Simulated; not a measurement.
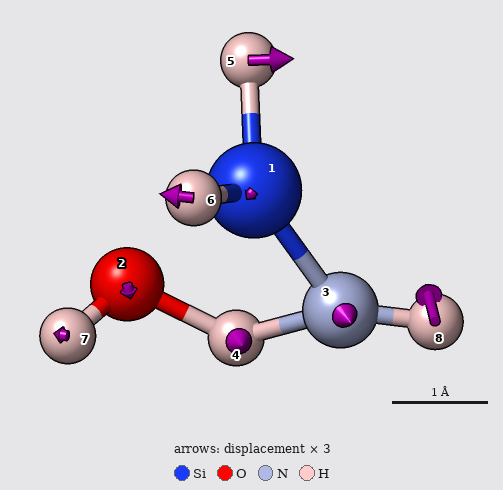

This is a constrained relaxation of SiNH5O. The starting structure is drawn; purple arrows show the displacements, 3 times their true length. The two geometries are superimposed by the best rigid fit.

Style: ball-and-stick. Shown at a tilt.

The reaction that was planned forms O2–H4 and breaks Si1–O2, N3–H4 (atoms numbered from 1 in input order).

Computed with RKS PBE0-D4/def2-SVP. (held fixed: the distance between atoms 2 (O) and 4 (H), the distance between atoms 1 (Si) and 2 (O), the distance between atoms 3 (N) and 4 (H), counting from 1; force threshold 0.08 eV/Å; at most 120 steps)

Atoms of which element are displaced furthest, and by how much?

Answer. Hydrogen: up to 0.26 Å, against 0.13 Å for nitrogen.

What did the optimiser do to the structure, and how much energy did it gain?

Answer. The atom that moves furthest after the best rigid fit is H8 (0.26 Å). Largest moves by element: H 0.26 Å, N 0.13 Å, O 0.06 Å, Si 0.04 Å. Among the contacts that change: Si1–H5 1.459 → 1.492 Å, Si1–H6 1.465 → 1.489 Å, O2–H7 0.956 → 0.968 Å, Si1–N3 1.657 → 1.666 Å. Bond angles that change, for instance: H4–N3–H8 138.4° → 124.2°, O2–H4–N3 127.8° → 134.7°, Si1–N3–H4 84.3° → 79.3°. Over 7 geometry steps the energy falls by 10.3 kJ/mol. Largest force component left free by the constraints: 0.56 eV/Å at the start, 0.0071 eV/Å at the end.

The PBE0-D4/def2-SVP run behind this (8 atoms in its input) took 7 s (wall time) on 2 threads of Intel Xeon 6975P-C. The command was `dft run in.yaml --threads 2 --pin off --events-out ev --progress --plain --max-ram 4352MiB`. The host was shared, and the program was a development build.
